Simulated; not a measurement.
## Electronic structure of H$_{10}$Si$_{3}$Sn (SMILES [SiH3][SiH2][SnH2][SiH3]) in real space

Input

```
basis:
  gaussian: {orbitals: def2-SVPD}
crystal:
  periodic: [false, false, false]
  atoms:
    - {symbol: Si, position_ang: [-1.247322, -1.498155, -0.417095]}
    - {symbol: Si, position_ang: [0.685361, -0.198438, -0.162634]}
    - {symbol: Si, position_ang: [-2.213832, 2.486475, 1.121087]}
    - {symbol: Sn, position_ang: [-0.016657, 2.276625, -0.195548]}
    - {symbol: H, position_ang: [-2.170756, -1.209947, 0.724658]}
    - {symbol: H, position_ang: [-1.939479, -1.123949, -1.689257]}
    - {symbol: H, position_ang: [-0.947756, -2.962829, -0.439741]}
    - {symbol: H, position_ang: [1.322169, -0.511916, 1.155809]}
    - {symbol: H, position_ang: [1.672589, -0.497060, -1.247391]}
    - {symbol: H, position_ang: [-0.267108, 2.784313, -1.815606]}
    - {symbol: H, position_ang: [1.201992, 3.270281, 0.490690]}
    - {symbol: H, position_ang: [-2.640379, 3.912946, 1.254842]}
    - {symbol: H, position_ang: [-3.288409, 1.726593, 0.411375]}
    - {symbol: H, position_ang: [-2.042540, 1.903448, 2.487142]}
hamiltonian: {xc: {name: PBE0}}
output: {forces: true, orbitals: {seedname: orbitals}}
```

Run with:

```sh
dft run input.yaml --threads 2 --pin off --max-ram 4350MiB --events-out events.jsonl --progress --plain --runs-dir runs
```

Geometry: PBE0-D3(BJ)/def2-SVP; core potentials replace the inner electrons of Sn.

These are results of an electronic-structure code, isolated molecule in a Gaussian basis; Kohn-Sham density functional theory, functional PBE0, not measurements.

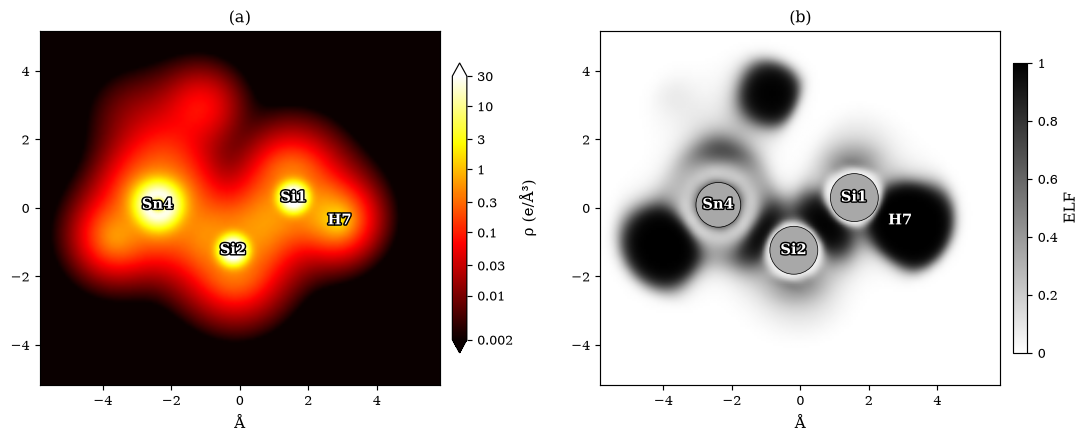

Figure 1. (a) electron density; (b) electron localisation function on the plane of atoms Si2, Si1 and H7. Grey discs cover the atomic cores in the ELF map.

> What does the map show?

- The section cuts through Si, Sn and H sites.
- Si–Si (2.34 Å): the density is about 0.63 e/Å³ at the midpoint; the ELF peaks at about 1 between the atoms (a shared electron pair).
- Si–Sn (2.57 Å): ρ at the midpoint is about 0.49 e/Å³; the ELF peaks at about 0.95 between the atoms; a covalent bond.
- Si–H (1.50 Å): ρ is about 0.75 e/Å³ halfway; the ELF climbs to about 1 towards the hydrogen, as it does in any bond to H.

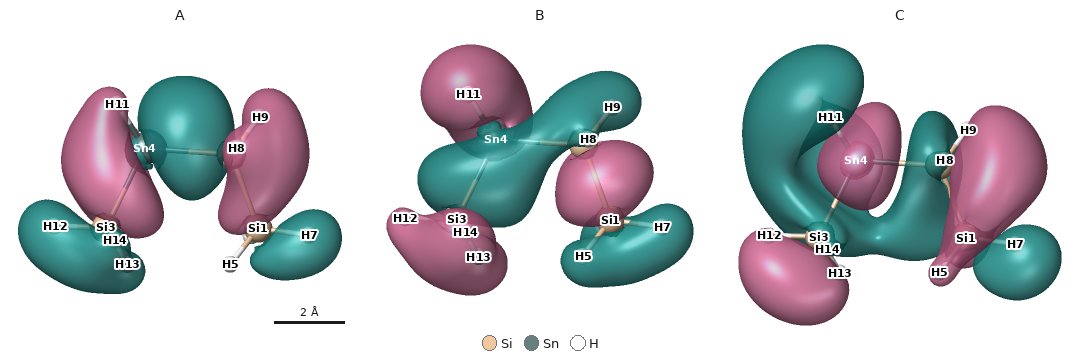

Figure 2. Three frontier orbitals at ±0.04 Å⁻³ᐟ² (teal and pink are the two phases), in no order.

> Which picture is the HOMO−1, the HOMO and the LUMO?

B is the HOMO−1 (−8.00 eV). Its weight (Hirshfeld) is mainly on Sn4 (about 25 %), Si3 (about 20 %), Si1 (about 15 %), Si2 (about 15 %) and H11 (about 10 %). A is the HOMO (−7.56 eV). By Hirshfeld shares it lies mainly on Sn4 (about 35 %), Si2 (about 30 %), Si3 (about 15 %) and Si1 (about 5 %). C is the LUMO (−0.52 eV). It lies mainly on Sn4 (about 30 %), Si2 (about 20 %), Si1 (about 10 %), Si3 (about 10 %) and H11 (about 10 %).

> What is the HOMO–LUMO gap?

7.04 eV between the orbital energies.

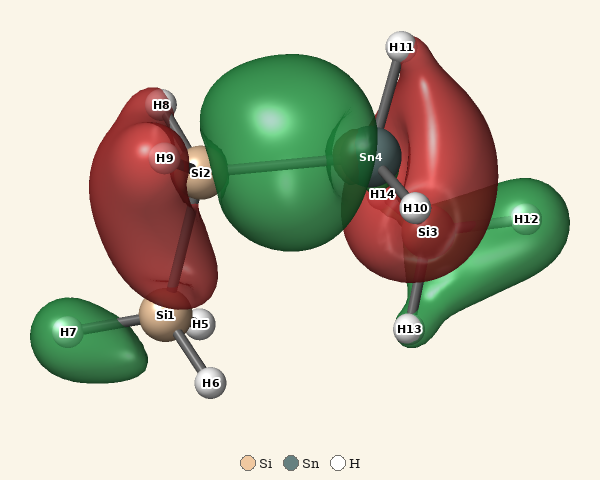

Figure 3. The HOMO at ±0.08 Å⁻³ᐟ² (green and red are the two phases), seen at an oblique angle.

> Where does this orbital lie, and at what energy?

It lies mainly on Sn4 (about 35 %), Si2 (about 30 %), Si3 (about 15 %) and Si1 (about 5 %). Its energy is −7.56 eV.

Time and hardware: the run behind this (14 atoms in its input) took 29 s on 2 threads of AMD EPYC (Zen 3). The host was shared, so the time is rough. The program was a development build.
